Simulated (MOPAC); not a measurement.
# GaAlSiH5ClO (SMILES [SiH3][O][Al]([Cl])[GaH2]) at MNDO

We compute a geometry optimisation of GaAlSiH5ClO. 

The calculation is run with MOPAC 23.2.5.

8 further runs of the same task are left out: 8 set aside as unsound or not needed.

**1. The molecule**

GaAlSiH5ClO: 10 atoms, total charge 0, spin state singlet. SMILES: `[SiH3][O][Al]([Cl])[GaH2]`. All atoms were displaced at random from a relaxed shape. The run starts from this shape.

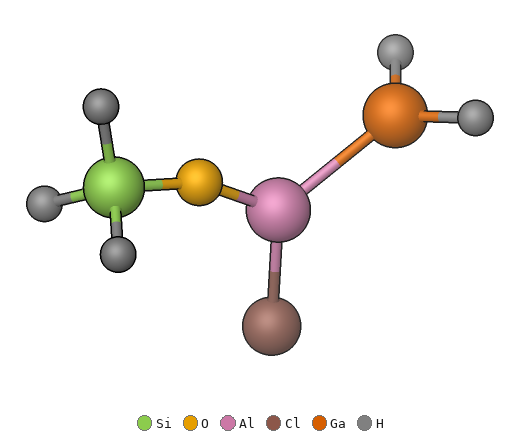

Viewed from a chosen angle; silicon green, oxygen amber, aluminium pink, chlorine brown, gallium orange, hydrogen grey.

**2. A geometry optimisation at MNDO**

Contents of job.mop:

```
MNDO PRECISE GNORM=0.05 DISP CYCLES=300 MULLIK AUX(PRECISION=6) T=10M THREADS=1
optimise of AlClGaH5OSi

Si     1.149105    -1.528261     1.392838
O      0.346428    -0.519913     0.411012
Al    -0.578172     0.035110    -0.892141
Cl    -1.353743    -1.410630    -2.224748
Ga    -1.098316     2.451089    -1.177327
H      2.241844    -2.203905     0.650387
H      0.211700    -2.560846     1.926952
H      1.708013    -0.725224     2.522686
H     -2.415214     3.119267    -0.551741
H     -0.177871     3.388280    -2.056443
```

Run with:

```console
mopac job.mop
```

job.out:

```text
MOPAC v23.2.5
MNDO CALCULATION RESULTS
[...]
 *  GNORM      - EXIT WHEN GRADIENT NORM DROPS BELOW 0.050
[...]
           Empirical Formula: H5 O Si Al Cl Ga  =    10 atoms
      MOLECULAR POINT GROUP   :   C1
[...]
 CYCLE:     1 TIME:   0.008 TIME LEFT: 10.00M  GRAD.:   113.429 HEAT: -53.61384
[...]
 CYCLE:    58 TIME:   0.008 TIME LEFT: 10.00M  GRAD.:     0.035 HEAT: -67.38856
[...]
     SCF FIELD WAS ACHIEVED
[...]
                              SUM =        -67.38856 KCAL/MOL = FINAL HEAT OF FORMATION
          TOTAL ENERGY            =       -943.27503 EV
          ELECTRONIC ENERGY       =      -2420.56459 EV
          CORE-CORE REPULSION     =       1477.28956 EV
          COSMO AREA              =        175.52 SQUARE ANGSTROMS
          COSMO VOLUME            =        171.84 CUBIC ANGSTROMS
          GRADIENT NORM           =          0.03495          =       0.01105 PER ATOM
          IONIZATION POTENTIAL    =          9.728399 EV
          HOMO LUMO ENERGIES (EV) =         -9.728 -1.273
          NO. OF FILLED LEVELS    =         14
          MOLECULAR WEIGHT        =        181.2939         POINT GROUP:  Cs
[...]
                             CARTESIAN COORDINATES
   1   Si        1.154653357    -1.446097489     1.422106163
   2    O        0.283002062    -0.667133806     0.284387625
   3   Al       -0.581558252     0.055341225    -0.854305144
   4   Cl       -1.390865759    -1.255938991    -2.293174636
   5   Ga       -1.061018158     2.308830077    -1.139578547
   6    H        2.206265441    -2.102591497     0.811265316
   7    H        0.332424789    -2.335761828     2.087278499
   8    H        1.639729391    -0.497520630     2.307609370
   9    H       -2.276549794     3.002656048    -0.511548719
  10    H       -0.182535041     3.264804614    -1.956687123
           Empirical Formula: H5 O Si Al Cl Ga  =    10 atoms
[...]
              NET ATOMIC CHARGES AND DIPOLE CONTRIBUTIONS
  ATOM NO.   TYPE          CHARGE      No. of ELECS.   s-Pop       p-Pop
    1         Si           1.669621        2.3304     0.98320     1.34718
    2          O          -0.801765        6.8018     1.73866     5.06310
    3         Al           0.767676        2.2323     0.95150     1.28082
    4         Cl          -0.461086        7.4611     1.98228     5.47881
    5         Ga           0.411267        2.5887     1.04835     1.54038
    6          H          -0.388270        1.3883     1.38827
    7          H          -0.388252        1.3883     1.38825
    8          H          -0.396760        1.3968     1.39676
    9          H          -0.206316        1.2063     1.20632
   10          H          -0.206115        1.2061     1.20612
 DIPOLE           X         Y         Z       TOTAL
 POINT-CHG.     1.587     1.536     2.628     3.433
 HYBRID         0.168    -0.732     0.111     0.759
 SUM            1.755     0.804     2.739     3.351
[...]
 * JOB ENDED NORMALLY *
[...]
```

Run time: 0.22 s. Hardware: 1 thread of Arm Neoverse V2, shared host.

Step by step:

| step | energy from the first frame kept (eV) | largest force (eV/Å) |
| --- | --- | --- |
| 0 | 0.0000 | 2.4749 |
| 3 | -0.5257 | 1.0716 |
| 6 | -0.5793 | 0.1706 |
| 9 | -0.5856 | 0.0797 |
| 12 | -0.5888 | 0.0625 |
| 15 | -0.5911 | 0.0535 |
| 18 | -0.5945 | 0.0414 |
| 21 | -0.5956 | 0.0318 |
| 24 | -0.5958 | 0.0159 |
| 27 | -0.5959 | 0.0102 |
| 30 | -0.5961 | 0.0147 |
| 33 | -0.5964 | 0.0258 |
| 36 | -0.5968 | 0.0112 |
| 39 | -0.5969 | 0.0129 |
| 42 | -0.5972 | 0.0176 |
| 45 | -0.5973 | 0.0049 |
| 48 | -0.5973 | 0.0024 |
| 51 | -0.5973 | 0.0015 |
| 54 | -0.5973 | 0.0039 |
| 57 | -0.5973 | 0.0008 |

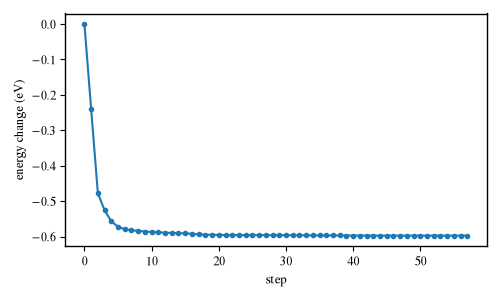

Energy along the run.

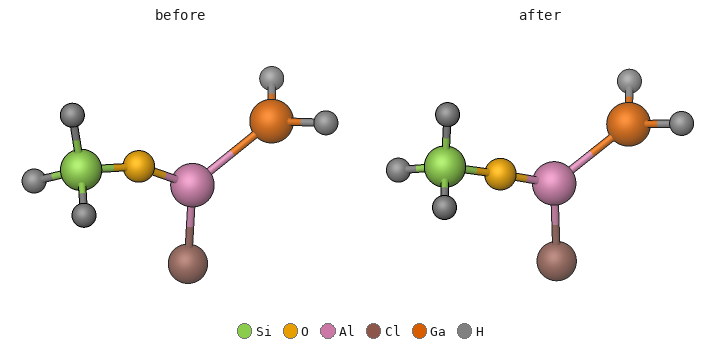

Before and after, at one scale.

After the run. Bond lengths: Si1–O2 1.631 Å, O2–Al3 1.602 Å, Al3–Cl4 2.108 Å, Al3–Ga5 2.322 Å, Si1–H6 1.382 Å, Si1–H7 1.382 Å, Si1–H8 1.385 Å, Ga5–H9 1.534 Å, Ga5–H10 1.534 Å. Some angles: Si1–O2–Al3 178.3°, O2–Al3–Cl4 114.3°, O2–Al3–Ga5 129.5°, Cl4–Al3–Ga5 116.1°, O2–Si1–H6 109.0°, O2–Si1–H7 109.0°, O2–Si1–H8 107.8°, Al3–Ga5–H9 123.5°, Al3–Ga5–H10 123.5°, H6–Si1–H7 111.1°.

**3. Outcome**

At MNDO:

| quantity | value |
| --- | --- |
| total energy at the end | -34.66472 Eh |
| dipole moment | 3.35 D |
| HOMO energy | -9.73 eV |
| LUMO energy | -1.27 eV |
| HOMO–LUMO gap | 8.46 eV |
| heat of formation | -67.4 kcal/mol |

What this shows: At the final geometry: Bond lengths: Si1–O2 1.631 Å, O2–Al3 1.602 Å, Al3–Cl4 2.108 Å, Al3–Ga5 2.322 Å, Si1–H6 1.382 Å, Si1–H7 1.382 Å, Si1–H8 1.385 Å, Ga5–H9 1.534 Å, Ga5–H10 1.534 Å. Some angles: Si1–O2–Al3 178.3°, O2–Al3–Cl4 114.3°, O2–Al3–Ga5 129.5°, Cl4–Al3–Ga5 116.1°, O2–Si1–H6 109.0°, O2–Si1–H7 109.0°, O2–Si1–H8 107.8°, Al3–Ga5–H9 123.5°, Al3–Ga5–H10 123.5°, H6–Si1–H7 111.1°. The optimisation took 57 steps and changed the energy by -0.597 eV. Mulliken charges run from -0.95 on O2 to +1.96 on Si1.
